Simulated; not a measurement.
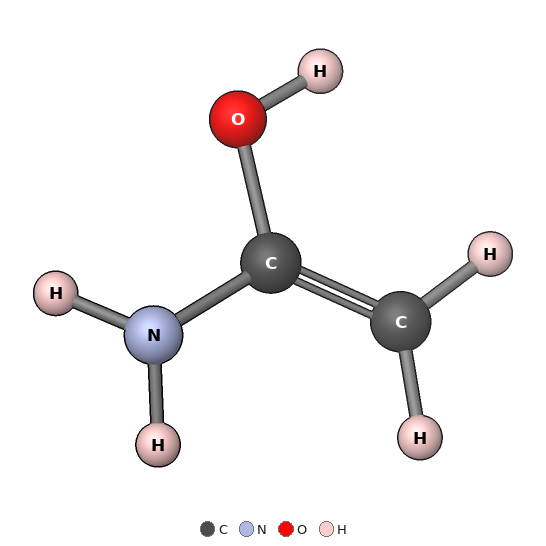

The picture shows the input geometry.

Input file:

```yaml
crystal:
  periodic: [false, false, false]
  atoms:
    - {symbol: C, position_ang: [0.245899, 1.129821, -0.311510]}
    - {symbol: C, position_ang: [-0.066001, -0.081609, 0.164134]}
    - {symbol: N, position_ang: [0.556530, -1.266495, -0.155389]}
    - {symbol: O, position_ang: [-1.028879, -0.312096, 1.089520]}
    - {symbol: H, position_ang: [1.008860, 1.250124, -1.066523]}
    - {symbol: H, position_ang: [-0.234094, 2.018400, 0.074664]}
    - {symbol: H, position_ang: [-0.048264, -2.071649, -0.109601]}
    - {symbol: H, position_ang: [1.116152, -1.235189, -0.990394]}
    - {symbol: H, position_ang: [-1.461802, 0.522293, 1.288002]}
basis:
  gaussian: {orbitals: def2-SVP}
hamiltonian: {xc: {name: PBE}, dispersion: d3bj}
md: {timestep: 1 fs, n_steps: 20, ensemble: nve, temperature: 1500, initial_velocities: maxwell_boltzmann, seed: 180}
```

It was started with:

```sh
dft run in.yaml --threads 2 --pin off --events-out ev --progress --plain --max-ram 4352MiB
```

What the program printed (its end):

```
mean field -5680.13205355 eV, -208.7410028361 hartree, gradient 2.2e-5 eV, S^2 0.000000; 1 other end points of the search recorded, 0 dependent functions left out
the calculation of the forces begins
reference -5680.13208097 eV, -208.7410038438 hartree; 16, 16 occupied and 65, 65 virtual orbitals, 921 factors
md step    20: t =    20.00 fs  T =   627.9 K  F+E_penalty+E_count = -5680.27406285 eV  E_kin = 0.568161 eV  conserved = -5679.70590152 eV  (30 SCF iters, 3 dispersion substeps)
Total energy: -5680.27409027 eV, -208.7462225894 hartree
Atom 0 at     0.238732     1.144304    -0.354717 Å, force     0.688014    -1.012671     0.209298 eV/Å
Atom 1 at    -0.144649    -0.103036     0.092659 Å, force     0.931783    -1.261124     1.634547 eV/Å
Atom 2 at     0.626927    -1.267456    -0.181787 Å, force    -3.892323    -0.202610     2.492543 eV/Å
Atom 3 at    -1.088417    -0.286538     1.173127 Å, force     3.453872    -3.798773    -2.723747 eV/Å
Atom 4 at     1.129709     1.143083    -1.061041 Å, force    -0.970260     0.270350     0.601956 eV/Å
Atom 5 at     0.235490     1.863419     0.482339 Å, force    -0.329357     0.612150    -0.532784 eV/Å
Atom 6 at     0.171581    -2.209578    -0.150907 Å, force     0.131740     0.921349    -0.034352 eV/Å
Atom 7 at     1.246521    -1.177187    -0.914440 Å, force     1.934044     0.386048    -2.241358 eV/Å
Atom 8 at    -1.413140     0.554678     1.246514 Å, force    -1.947513     4.085280     0.593895 eV/Å
Dipole moment:     0.095430    -0.224542    -0.108793 e Å
```

Self-consistency was reached.

Timing: the run behind this (9 atoms in its input) needed 38 s on 2 threads of Arm Neoverse N1. The host was shared with other jobs. The program was a development build.
